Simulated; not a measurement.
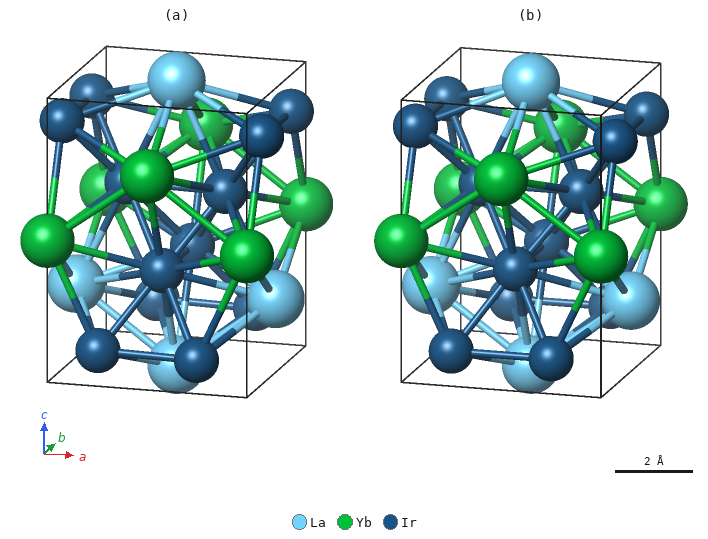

The structure of solid LaYbIr$_{4}$ (a generated structure, set up in P1) before (left) and after (right) a relaxation, at one scale.

The picture is a ball-and-stick view of the cell of the calculation, seen slightly off an axis.

These are results of an electronic-structure code, DFT PBE, scalar-relativistic, plane waves, PAW, not measurements. (plane-wave cutoff 420 eV; k-point mesh 4 × 4 × 4; occupations gaussian; smearing width 0.05 eV; collinear spin; cell and atoms relaxed; force threshold 0.03 eV/Å; at most 45 steps)

Summarise the run.

The energy falls by 14.1 meV per atom in 4 accepted moves (5 points after the start). The largest force component goes from 0.66 to 0.0061 eV/Å. The pressure goes from 0.84 to 0.01 GPa. At 1 point the geometry stayed and the basis and grid were re-selected for the new cell (energy shift of less than 0.05 meV per atom at most each time). The largest move relative to the cell is that of an Ir atom, 0.11 Å along [−1 2 3]. Largest moves by element: Ir 0.11 Å, La 0.05 Å, Yb 0.05 Å. The volume changes by +0.3 %, with a 5.405 → 5.413 Å (+0.1 %), b 5.405 → 5.451 Å (+0.8 %), c 7.644 → 7.595 Å (−0.6 %). Some distances before and after: Ir–Yb 3.198 → 3.044 Å, Ir–Ir 2.716 → 2.861 Å, Ir–Ir 2.744 → 2.861 Å, Ir–Ir 2.690 → 2.590 Å. The program noted that the starting moments weren't kept. Cost: 8.1 min on 8 threads of Arm Neoverse V1 (shared host), peak memory 2.4 GiB.

Limits of the set-up: 4f states are treated without a Hubbard U.
